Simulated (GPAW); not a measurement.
# Ethenedithiol between two Pt chains: one junction, four ways to compute it

The conductance of ethenedithiol between two Pt chains at zero bias, for electrons of each energy, on one geometry (GPAW), by PBE and DZP basis; PBE and SZP basis; PBE and SZ basis; LDA and DZP basis. SZ, SZP and DZP are atomic-orbital bases of growing size. The atoms stand where they were built, without relaxation. Spin–orbit coupling is left out. Both spins are treated alike.

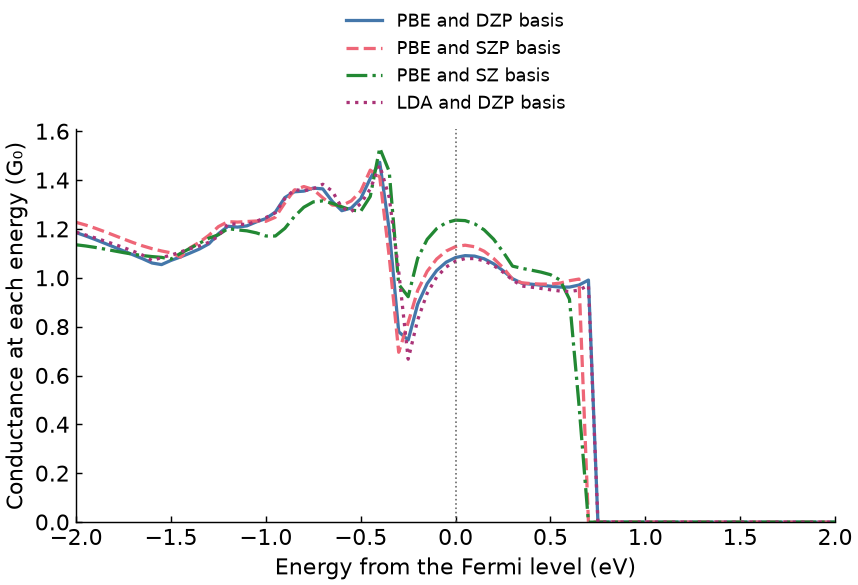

| run | conductance at the Fermi level (G₀ = 2e²/h) |
| --- | --- |
| PBE and DZP basis | 1.08 |
| PBE and SZP basis | 1.13 |
| PBE and SZ basis | 1.24 |
| LDA and DZP basis | 1.07 |

At the Fermi level the conductances lie within 16 % of each other. The largest difference from the first one anywhere in the window is 0.99 G₀. Peaks and dips narrower than the step between energies can be missed or misdrawn.

Measured cost of this study's runs, whether or not they are used above (GPAW, transmission, HPt7CS, 20 atoms, k-mesh 1×1×2, transverse mesh 1×1), all on 1 thread of Arm Neoverse V2, shared host:

| level | basis | wall time |
| --- | --- | --- |
| PBE, LCAO | dzp | 2.8 min |
| PBE, LCAO | szp(dzp) | 96 s |
| PBE, LCAO | sz(dzp) | 76 s |
| LDA, LCAO | dzp | 2.4 min |
